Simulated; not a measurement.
**Dielectric response of NaH (001) films**

Aim: the electronic and static ε of rocksalt NaH (001) from films of several thicknesses in a field.

Main program and level: unnamed code; plane-wave DFT, PBE, built-in PAW, in the first sound run; inputs show where later runs differ.

### Step 1. The structure

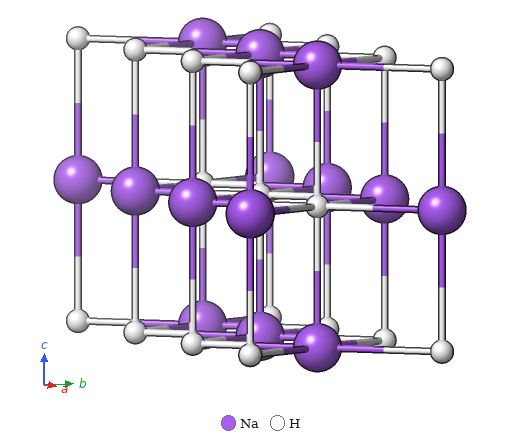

Start, viewed from the side, with the c axis up; sodium purple, hydrogen white. 3×1×1 cells are drawn. Some periodic images of atoms are drawn too.

The cell holds 6 atoms: 3 Na and 3 H. Cell: a = 3.451 Å, b = 3.451 Å, c = 22.880 Å, α = 90.0°, β = 90.0°, γ = 90.0°. It derives from NaH (rocksalt NaH). Vacuum lies along c.

### Step 2. Relaxation, 6 atoms, units 3

The structure is relaxed first, because levels and dipoles at a surface follow the positions of the outer atoms.

Contents of input.yaml:

```yaml
crystal:
  lattice:
    - [3.45068109, 0.0, 0.0]
    - [0.0, 3.45068109, 0.0]
    - [0.0, 0.0, 22.88]
  atoms:
    - { symbol: Na, position: [0.5, 0.5, 0.3933566434] }
    - { symbol: H, position: [0.0, 0.0, 0.3933566434] }
    - { symbol: Na, position: [0.0, 0.0, 0.5] }
    - { symbol: H, position: [0.5, 0.5, 0.5] }
    - { symbol: Na, position: [0.5, 0.5, 0.6066433566] }
    - { symbol: H, position: [0.0, 0.0, 0.6066433566] }
kpoints:
  mp_grid: { grid: [8, 8, 1] }
hamiltonian:
  xc: pbe
scf:
  occupations: { method: fixed }
  convergence: { dr2_threshold: 1.0e-09 }
efield:
  axis: 3
  dipole_correction: true
  ramp_position: 0.97
  ramp_width: 0.06
relax:
  f_tol: 0.003
  max_steps: 100
output:
  write_potential: true
  write_density: true
  volumetric_format: npy
```

Launch:

```sh
$ dft run input.yaml --threads 8 --pin off --max-ram 12288MiB --backend cpu --events-out ev --progress --plain --runs-dir out
```

Numbers of over 12 decimals in the logs are rounded to 6 here.

Output:

```text
Engine: dft, aarch64-unknown-linux-gnu
Pseudopotentials: kind: paw
Pseudopotential: Na, paw, valence charge 9, recommended cutoff 420 eV (normal), Na.paw
Pseudopotential: H, paw, valence charge 1, recommended cutoff 420 eV (normal), H.paw
Functional definition: PBE
  parameter kappa = 0.804
  parameter beta = 0.066725
  exchange = pbe_x(kappa = kappa, mu = beta*pi^2/3)
  correlation = pbe_c(beta = beta)
Crystal: 6 atoms, lattice volume = 272.437 Å³
Basis set: ecut = 420 eV, 5297 PW (Γ), exchange–correlation on 48×48×320 points (8 copies of the dense FFT grid, shifted against one another)
Bands: 21, of which v1, the nominal top of the filled ones, is band 15 counted from 1 (14 counted from 0)
Symmetry: 8 space group operations
k-points: 15 of 64
Non-local potential: Na, projectors of the file, l = 0: 3, l = 1: 2, l = 2: 1
Non-local potential: H, projectors of the file, l = 0: 2, l = 1: 1
PAW form: soft (Blöchl's): semilocal exchange-correlation on the pseudo side does not see the compensation charge
PAW one-centre angular grid: Na, 110 points (default); XC on 64 Gauss nodes
PAW one-centre angular grid: H, 110 points (default); XC on 64 Gauss nodes
Initial density: superposition of atomic densities (neutral atoms: chi_scale 0, normalization atom), corrected by the library's trained network
Initial wavefunctions: pseudopotential atomic-orbital guess
Functional: x = pbe(κ = 0.804, μ = 0.219515), c = pbe(β = 0.066725)
SCF iter   1: F=—  HF=-4507.723212 eV  |F-HF|=—  |Δ(HF+E_count)|=         —  Δρ=5.68e-4  dr2=1.43e-3  ethr=1.77e-3  p=-0.000 e·Å  D=-1.26e-14 V/Å  ΔV_dip=0.00 eV  dr2_dipole=2.84e-13  V_vac-E_F(+/−)=4.12/4.12 eV  ⟨swp⟩=4.7  Hψ=1228  notcnv=0  defer=50
efield: sawtooth ramp at fractional position 0.9700 (set: `efield.ramp_position`, or a place that a band, a saddle search or an elastic batch's reference lends), width 0.0600; the density the first Hamiltonian is built on has a dipole p = -0.000 e·Å; the dipole correction subtracts the counter field D = -1.26e-14 V/Å, which shifts the + side's vacuum level by +0.00 eV against the − side's; the planar-averaged density in the ramp window peaks in size at 7.2e-6 e/Å³
preconditioner: auto → Resta (q_TF=auto, 1.889 Å⁻¹)  ε∞=1.7  [insulator: Δε(μ)=3.079 eV  Ē_g=6.392 eV  n_scr=24 (ndim 8)  ℏωp=5.5 eV  f_vac=0.642  ε∞_Penn≈1.7  vacuum switching on, ρ_ref=3.0e-3 e/Å³]
SCF iter   2: F=—  HF=-4507.723000 eV  |F-HF|=—  |Δ(HF+E_count)|=   2.12e-4  Δρ=2.46e-4  dr2=2.42e-4  ethr=4.78e-6  p=0.000 e·Å  D=8.91e-8 V/Å  ΔV_dip=-0.00 eV  dr2_dipole=1.15e-12  V_vac-E_F(+/−)=4.12/4.12 eV  ⟨swp⟩=2.6  Hψ=666  notcnv=0  defer=60
density mixer auto → msr1: gapped (density of states about μ 0.01 of a free-electron gas's, 24 screened modes)
SCF iter   3: F=—  HF=-4507.723493 eV  |F-HF|=—  |Δ(HF+E_count)|=   4.92e-4  Δρ=9.62e-5  dr2=2.41e-5  ethr=8.07e-7  p=-0.000 e·Å  D=-4.25e-7 V/Å  ΔV_dip=0.00 eV  dr2_dipole=1.17e-12  V_vac-E_F(+/−)=4.11/4.11 eV  ⟨swp⟩=2.5  Hψ=514  notcnv=0  defer=60
SCF iter   4: F=—  HF=-4507.723561 eV  |F-HF|=—  |Δ(HF+E_count)|=   6.82e-5  Δρ=3.17e-5  dr2=3.29e-6  ethr=8.02e-8  p=-0.000 e·Å  D=-3.11e-9 V/Å  ΔV_dip=0.00 eV  dr2_dipole=1.06e-15  V_vac-E_F(+/−)=4.11/4.11 eV  ⟨swp⟩=2.1  Hψ=474  notcnv=0  defer=54
SCF iter   5: F=—  HF=-4507.723587 eV  |F-HF|=—  |Δ(HF+E_count)|=   2.64e-5  Δρ=5.45e-6  dr2=5.12e-8  ethr=1.10e-8  p=0.000 e·Å  D=9.93e-9 V/Å  ΔV_dip=-0.00 eV  dr2_dipole=1.66e-14  V_vac-E_F(+/−)=4.11/4.11 eV  ⟨swp⟩=2.0  Hψ=374  notcnv=0  defer=53
SCF iter   6: F=—  HF=-4507.723588 eV  |F-HF|=—  |Δ(HF+E_count)|=   5.14e-7  Δρ=8.39e-7  dr2=1.99e-9  ethr=1.71e-10  p=-0.000 e·Å  D=-4.71e-8 V/Å  ΔV_dip=0.00 eV  dr2_dipole=1.90e-14  V_vac-E_F(+/−)=4.11/4.11 eV  ⟨swp⟩=2.0  Hψ=527  notcnv=0  defer=53
SCF iter   7: F=-4507.723588 eV  HF=-4507.723588 eV  |F-HF|=3.57e-9  |Δ(HF+E_count)|=   6.55e-8  Δρ=2.77e-7  dr2=9.02e-11  ethr=3.33e-12  p=0.000 e·Å  D=4.06e-8 V/Å  ΔV_dip=-0.00 eV  dr2_dipole=1.05e-14  V_vac-E_F(+/−)=4.11/4.11 eV  ⟨swp⟩=7.1  Hψ=1506  notcnv=0
SCF 1 converged in 7 iterations: F = -4507.723588 eV  dr2 = 9.02e-11
  greatest PAW one-centre occupation: 0.999 electrons in one spin orbital (limit 2), on the Na atom at site 0 (counted from 0), in its partial waves of l = 0
relax step   1: F+E_penalty+E_count = -4507.72358774 eV  Δ(F+E_penalty+E_count) = +0.000e0 eV  max|allowed force component| = 8.402e-2 eV/Å  Δτ_max = 0.0000 Å  (7 SCF iters, accepted)
Initial density: handed on by an earlier stage of this run
Initial wavefunctions: those handed on with the density
iter 1 solved again at ethr=2.29e-5 eV; its pass at ethr=3.10e-3 eV (dr2=6.87e-3 eV) is discarded
SCF iter   1: F=—  HF=-4507.712592 eV  |F-HF|=—  |Δ(HF+E_count)|=         —  Δρ=6.94e-4  dr2=6.86e-3  ethr=2.29e-5  p=0.000 e·Å  D=4.06e-8 V/Å  ΔV_dip=-0.00 eV  dr2_dipole=1.50e-13  V_vac-E_F(+/−)=4.11/4.11 eV  ⟨swp⟩=1.9  Hψ=1358  notcnv=0  defer=53
efield: sawtooth ramp at fractional position 0.9700 (set: `efield.ramp_position`, or a place that a band, a saddle search or an elastic batch's reference lends), width 0.0600; the density the first Hamiltonian is built on has a dipole p = 0.000 e·Å; the dipole correction subtracts the counter field D = 4.06e-8 V/Å, which shifts the + side's vacuum level by -0.00 eV against the − side's; the planar-averaged density in the ramp window peaks in size at 4.7e-6 e/Å³
preconditioner: auto → Resta (q_TF=auto, 1.889 Å⁻¹)  ε∞=1.7  [insulator: Δε(μ)=3.514 eV  Ē_g=6.667 eV  n_scr=24 (ndim 8)  ℏωp=5.5 eV  f_vac=0.649  ε∞_Penn≈1.7  vacuum switching on, ρ_ref=3.2e-3 e/Å³]
SCF iter   2: F=—  HF=-4507.713930 eV  |F-HF|=—  |Δ(HF+E_count)|=   1.34e-3  Δρ=5.02e-4  dr2=1.72e-3  ethr=2.29e-5  p=-0.000 e·Å  D=-9.59e-8 V/Å  ΔV_dip=0.00 eV  dr2_dipole=3.68e-16  V_vac-E_F(+/−)=4.24/4.24 eV  ⟨swp⟩=2.9  Hψ=374  notcnv=0  defer=60  κ⁻¹=1.0e0(r=1)
density mixer auto → broyden: gapped, where msr1 would fit the directions that read negative (density of states about μ 0.00 of a free-electron gas's, 24 screened modes)
SCF iter   3: F=—  HF=-4507.714604 eV  |F-HF|=—  |Δ(HF+E_count)|=   6.74e-4  Δρ=2.11e-4  dr2=2.21e-4  ethr=5.72e-6  p=-0.000 e·Å  D=-1.08e-7 V/Å  ΔV_dip=0.00 eV  dr2_dipole=8.73e-15  V_vac-E_F(+/−)=4.34/4.34 eV  ⟨swp⟩=2.9  Hψ=382  notcnv=0  defer=60  κ⁻¹=5.8e-2(r=2)
SCF iter   4: F=—  HF=-4507.714809 eV  |F-HF|=—  |Δ(HF+E_count)|=   2.05e-4  Δρ=3.73e-5  dr2=3.20e-6  ethr=7.37e-7  p=-0.000 e·Å  D=-4.72e-8 V/Å  ΔV_dip=0.00 eV  dr2_dipole=1.42e-14  V_vac-E_F(+/−)=4.39/4.39 eV  ⟨swp⟩=2.3  Hψ=368  notcnv=0  defer=60  κ⁻¹=1.1e-3(r=3)
[...]
density mixer auto → broyden: gapped, where msr1 would fit the directions that read negative (density of states about μ 0.01 of a free-electron gas's, 24 screened modes)
SCF iter   3: F=—  HF=-4507.727443 eV  |F-HF|=—  |Δ(HF+E_count)|=   8.67e-6  Δρ=1.37e-4  dr2=7.85e-5  ethr=2.05e-6  p=-0.000 e·Å  D=-7.70e-9 V/Å  ΔV_dip=0.00 eV  dr2_dipole=1.47e-14  V_vac-E_F(+/−)=4.23/4.23 eV  ⟨swp⟩=2.0  Hψ=363  notcnv=0  defer=60  κ⁻¹=1.2e-2(r=2)
SCF iter   4: F=—  HF=-4507.727536 eV  |F-HF|=—  |Δ(HF+E_count)|=   9.30e-5  Δρ=2.22e-5  dr2=1.67e-6  ethr=2.62e-7  p=-0.000 e·Å  D=-9.43e-8 V/Å  ΔV_dip=0.00 eV  dr2_dipole=2.85e-14  V_vac-E_F(+/−)=4.20/4.20 eV  ⟨swp⟩=2.0  Hψ=359  notcnv=0  defer=59  κ⁻¹=5.1e-4(r=3)
SCF iter   5: F=—  HF=-4507.727538 eV  |F-HF|=—  |Δ(HF+E_count)|=   2.15e-6  Δρ=5.56e-6  dr2=8.63e-8  ethr=5.58e-9  p=-0.000 e·Å  D=-9.91e-9 V/Å  ΔV_dip=0.00 eV  dr2_dipole=1.12e-15  V_vac-E_F(+/−)=4.20/4.20 eV  ⟨swp⟩=2.0  Hψ=363  notcnv=0  defer=45  κ⁻¹=1.6e-5(r=4)
SCF iter   6: F=—  HF=-4507.727538 eV  |F-HF|=—  |Δ(HF+E_count)|=   2.72e-8  Δρ=1.55e-6  dr2=8.12e-9  ethr=2.88e-10  p=-0.000 e·Å  D=-2.60e-8 V/Å  ΔV_dip=0.00 eV  dr2_dipole=2.18e-17  V_vac-E_F(+/−)=4.20/4.20 eV  ⟨swp⟩=2.0  Hψ=338  notcnv=0  defer=47  κ⁻¹=1.5e-6(r=5)
SCF iter   7: F=-4507.727538 eV  HF=-4507.727538 eV  |F-HF|=1.17e-8  |Δ(HF+E_count)|=   5.24e-9  Δρ=4.60e-7  dr2=5.52e-10  ethr=3.33e-12  p=-0.000 e·Å  D=-3.01e-8 V/Å  ΔV_dip=0.00 eV  dr2_dipole=2.67e-15  V_vac-E_F(+/−)=4.20/4.20 eV  ⟨swp⟩=7.1  Hψ=1387  notcnv=0
SCF 3 converged in 7 iterations: F = -4507.727538 eV  dr2 = 5.52e-10
relax step   3: F+E_penalty+E_count = -4507.72753821 eV  Δ(F+E_penalty+E_count) = -3.950e-3 eV  max|allowed force component| = 1.646e-2 eV/Å  Δτ_max = 0.0495 Å  (7 SCF iters, accepted)
SCF iter   1: F=—  HF=-4507.727938 eV  |F-HF|=—  |Δ(HF+E_count)|=         —  Δρ=3.99e-4  dr2=8.19e-4  ethr=1.12e-5  p=-0.000 e·Å  D=-3.01e-8 V/Å  ΔV_dip=0.00 eV  dr2_dipole=2.17e-14  V_vac-E_F(+/−)=4.20/4.20 eV  ⟨swp⟩=3.4  Hψ=671  notcnv=0  defer=60
efield: sawtooth ramp at fractional position 0.9700 (set: `efield.ramp_position`, or a place that a band, a saddle search or an elastic batch's reference lends), width 0.0600; the density the first Hamiltonian is built on has a dipole p = -0.000 e·Å; the dipole correction subtracts the counter field D = -3.01e-8 V/Å, which shifts the + side's vacuum level by +0.00 eV against the − side's; the planar-averaged density in the ramp window peaks in size at 8.8e-6 e/Å³
preconditioner: auto → Resta (q_TF=auto, 1.889 Å⁻¹)  ε∞=1.7  [insulator: Δε(μ)=3.245 eV  Ē_g=6.556 eV  n_scr=24 (ndim 8)  ℏωp=5.5 eV  f_vac=0.646  ε∞_Penn≈1.7  vacuum switching on, ρ_ref=3.1e-3 e/Å³]
SCF iter   2: F=—  HF=-4507.727736 eV  |F-HF|=—  |Δ(HF+E_count)|=   2.02e-4  Δρ=1.57e-4  dr2=7.55e-5  ethr=2.73e-6  p=0.000 e·Å  D=2.19e-8 V/Å  ΔV_dip=-0.00 eV  dr2_dipole=4.19e-15  V_vac-E_F(+/−)=4.19/4.19 eV  ⟨swp⟩=1.7  Hψ=452  notcnv=0  defer=58  κ⁻¹=1.0e0(r=1)
density mixer auto → broyden: gapped, where msr1 would fit the directions that read negative (density of states about μ 0.01 of a free-electron gas's, 24 screened modes)
SCF iter   3: F=—  HF=-4507.727721 eV  |F-HF|=—  |Δ(HF+E_count)|=   1.52e-5  Δρ=3.73e-5  dr2=3.87e-6  ethr=2.52e-7  p=-0.000 e·Å  D=-8.05e-9 V/Å  ΔV_dip=0.00 eV  dr2_dipole=2.25e-16  V_vac-E_F(+/−)=4.18/4.18 eV  ⟨swp⟩=2.0  Hψ=340  notcnv=0  defer=54  κ⁻¹=8.6e-3(r=2)
SCF iter   4: F=—  HF=-4507.727719 eV  |F-HF|=—  |Δ(HF+E_count)|=   2.02e-6  Δρ=7.01e-6  dr2=1.73e-7  ethr=1.29e-8  p=0.000 e·Å  D=8.42e-10 V/Å  ΔV_dip=-0.00 eV  dr2_dipole=2.15e-15  V_vac-E_F(+/−)=4.19/4.19 eV  ⟨swp⟩=1.9  Hψ=310  notcnv=0  defer=23  κ⁻¹=3.5e-4(r=3)
SCF iter   5: F=—  HF=-4507.727730 eV  |F-HF|=—  |Δ(HF+E_count)|=   1.11e-5  Δρ=2.56e-6  dr2=1.05e-8  ethr=5.78e-10  p=-0.000 e·Å  D=-2.53e-8 V/Å  ΔV_dip=0.00 eV  dr2_dipole=3.40e-15  V_vac-E_F(+/−)=4.19/4.19 eV  ⟨swp⟩=2.0  Hψ=339  notcnv=0  defer=27  κ⁻¹=4.8e-6(r=4)
SCF iter   6: F=—  HF=-4507.727730 eV  |F-HF|=—  |Δ(HF+E_count)|=   2.79e-8  Δρ=9.94e-7  dr2=4.05e-9  ethr=3.33e-12  p=0.000 e·Å  D=1.10e-8 V/Å  ΔV_dip=-0.00 eV  dr2_dipole=2.17e-15  V_vac-E_F(+/−)=4.19/4.19 eV  ⟨swp⟩=7.3  Hψ=1503  notcnv=0  κ⁻¹=8.7e-7(r=5)
SCF iter   7: F=-4507.727730 eV  HF=-4507.727730 eV  |F-HF|=3.24e-10  |Δ(HF+E_count)|=  3.43e-10  Δρ=1.46e-7  dr2=5.58e-11  ethr=3.33e-12  p=0.000 e·Å  D=3.48e-8 V/Å  ΔV_dip=-0.00 eV  dr2_dipole=3.15e-16  V_vac-E_F(+/−)=4.19/4.19 eV  ⟨swp⟩=4.5  Hψ=1355  notcnv=0
SCF 4 converged in 7 iterations: F = -4507.727730 eV  dr2 = 5.58e-11
relax step   4: F+E_penalty+E_count = -4507.72773024 eV  Δ(F+E_penalty+E_count) = -1.920e-4 eV  max|allowed force component| = 9.590e-4 eV/Å  Δτ_max = 0.0117 Å  (7 SCF iters, accepted)
NSCF: frozen V_eff on 15 k-points
the band table was solved once a step of the walk had ended and its energy, with any forces and stress, was formed, with the checks that follow a solve (2190 applications of the Hamiltonian). They found nothing against the state; the energy, forces and stress were not computed again (output.eigenvalues in the input reference)
SCF converged after 7 iterations
Stability not checked: this state was not tested for a lower state beside it, because the mixer in use, unlike msr1, does not test its closes by its own steps (another_mixer; see scf.mixing.algorithm and scf.lower_state_search)
Free energy (F): -4507.727730 eV
Harris-Foulkes:  -4507.727730 eV  (|F-HF|=3.24e-10)
Internal energy: -4507.727730 eV  (E = F + TS)
E sigma→0 (E₀):  -4507.727730 eV
Fermi energy:    -2.550987 eV
Dipole field:    D = 0.000000 V/Å  (p = 0.000000 e·Å, saw-weighted, corrected)
Work function:   Φ+ = 4.1877 eV   Φ− = 4.1876 eV
Levels:          The Fermi level and band energies are counted from a zero that moves with the ramp; work functions are not
--- Per-component energies (eV) ---
  E_band       = -793.326590
  E_kinetic    = 401.093681
  E_local      = -16833.883802  (includes V_loc(G=0)·N_el)
  E_nonlocal   = 349.362390
  E_hartree    = 7797.951852
  E_xc         = -143.769161
  E_vxc        = -184.858049  (∫ρ·V_xc dr)
  E_paw        = -790.684159  (= ΣΔE_a)
  E_vpaw       = -120.941574  (= ΣTr[D̂ρ^β])
  E_aug_tail   = -0.003272  (compensation charges beyond the density's cutoff)
  E_efield     = 0.000000  (sawtooth field / dipole correction)
  E_vefield    = -0.000000  (∫n·V_field dr)
  E_ewald      = 4712.204740
  E_smearing   = -0.000000  (= −TS)
  E_closure    = 0.000000  (closes the sum)
  Σ components = -4507.727730   (vs F -4507.727730, Δ=0.00e0)
--- Forces (eV/Å), atoms counted from 1 ---
  atom   1  Na    -0.00000000     0.00000000     0.00095873
  atom   2  H      0.00000000     0.00000000     0.00082669
  atom   3  Na    -0.00000000     0.00000000    -0.00000015
  atom   4  H     -0.00000000     0.00000000     0.00000017
  atom   5  Na     0.00000000     0.00000000    -0.00095895
  atom   6  H     -0.00000000     0.00000000    -0.00082645
  max |Σ_I F_I| component: 4.03e-8 eV/Å
--- Band table (eV; the first three rows and the last of 15) ---
  k-point 0: bands = [... 11 lower, -24.8715, -5.9176, -4.8305, -3.5597, 0.6688, 0.8840, 1.8770, 2.2978, ... 2 higher]
  k-point 1: bands = [... 11 lower, -24.8710, -5.7473, -4.6785, -3.4611, 0.8535, 1.0315, 2.0565, 2.4879, ... 2 higher]
  k-point 2: bands = [... 11 lower, -24.8697, -5.2563, -4.2571, -3.2472, 1.3529, 1.3900, 2.5397, 2.9179, ... 2 higher]
  k-point 14: bands = [... 11 lower, -24.8790, -2.8811, -2.6513, -2.5510, 2.1737, 2.1737, 3.3298, 3.3298, ... 2 higher]
--- Relaxed structure (4 steps of the walk, 3 accepted, 0 SCFs on fresh bases) ---
  F+E_penalty+E_count = -4507.72773024 eV   max|allowed force component| = 9.590e-4 eV/Å
  atoms:
    - { symbol: Na, position: [0.5, 0.5, 0.395781] }
    - { symbol: H, position: [0, 0.0, 0.394596] }
    - { symbol: Na, position: [0, 0.0, 0.500000] }
    - { symbol: H, position: [0.5, 0.5, 0.500000] }
    - { symbol: Na, position: [0.5, 0.5, 0.604219] }
    - { symbol: H, position: [0, 0.0, 0.605404] }
```

It took 5.3 s on 8 threads of Arm Neoverse N1, shared host; peak memory 0.64 GiB; 38 s of CPU time.

Relaxation path:

```csv
step,energy less that of the first step (eV),largest force component (eV/Å)
1,0.0000,0.0840
2,0.0088,0.1686
3,-0.0040,0.0165
4,-0.0041,0.0010
```

Relaxation step 2 was tried and not accepted.

Forces are held to the 8 operations that the run works with; a distortion that breaks them can't arise in this run.

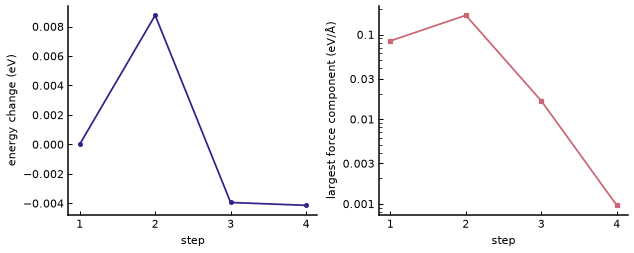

Energy and largest force along the relaxation.

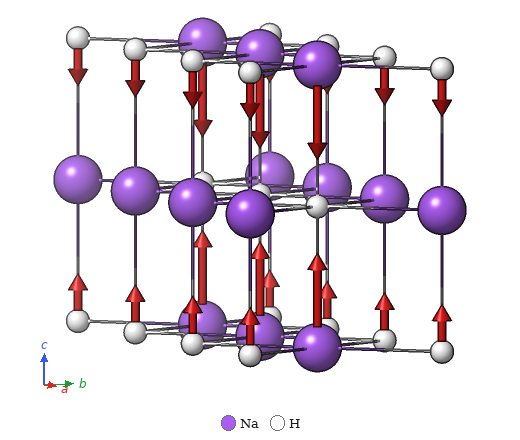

Displacements in the relaxation, exaggerated; the longest in the cell stands for 0.06 Å. 3×1×1 cells are drawn. Some periodic images of atoms are drawn too.

The atoms that moved most (Å):

```
atom     dx     dy      dz  length
 Na1  0.000  0.000   0.055   0.055
 Na5  0.000  0.000  -0.055   0.055
  H6  0.000  0.000  -0.028   0.028
  H2  0.000  0.000   0.028   0.028
```

Final coordinates:

```xyz
6
Lattice="3.4507 0.0000 0.0000 0.0000 3.4507 0.0000 0.0000 0.0000 22.8800" Properties=species:S:1:pos:R:3
Na    1.7253    1.7253    9.0555
H     0.0000    0.0000    9.0284
Na    0.0000    0.0000   11.4400
H     1.7253    1.7253   11.4400
Na    1.7253    1.7253   13.8245
H     0.0000    0.0000   13.8516
```

Numbers from this step:

```
gap on the k-mesh             : 3.220 eV
dipole along the normal       : 2.15e-8 e·Å
ionisation energy, upper face : 4.188 eV
electron affinity, upper face : 0.9679 eV
```

Running mean over 2.44 Å of the planar mean; the ramp of the sawtooth is left out. The electron's electrostatic potential energy less the highest filled level by z:

```
z (Å)  electron's electrostatic potential energy less the highest filled level (eV)
    4                                                                          4.19
    5                                                                          4.19
    6                                                                          4.17
    7                                                                          3.94
    8                                                                          1.43
    9                                                                         0.144
   10                                                                       -0.0438
   11                                                                        0.0895
   12                                                                        0.0734
   13                                                                      -0.00858
   14                                                                         0.176
   15                                                                          1.89
   16                                                                          4.00
   17                                                                          4.17
   18                                                                          4.19
   19                                                                          4.19
```

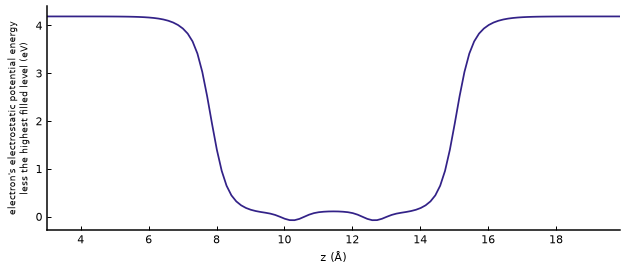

Electron's electrostatic potential energy less the highest filled level against z.

The relaxation took 4 steps and lowered the energy by 0.0041 eV; the largest force on the free atoms ends at 9.6e-4 eV/Å.

The gap is 3.22 eV, with the valence edge 4.19 eV and the conduction edge 0.97 eV under the upper vacuum level.

(Part 1 of 5 ends here.)

[Logs are printed without paths, hosts, clocks, repeated set-up lines and the standing remarks that a program may print on its own settings, such as how far it seeks lower states.]

[Hosts, paths, dates, database ids (printed as entryN), source tags and the programs' standing remarks are cut or masked in the printed files.]

[Maps of the electrostatic potential energy from the program leave out the sawtooth potential of an applied field or a dipole correction, so their vacuum need not be flat; planar profiles and work functions include it.]
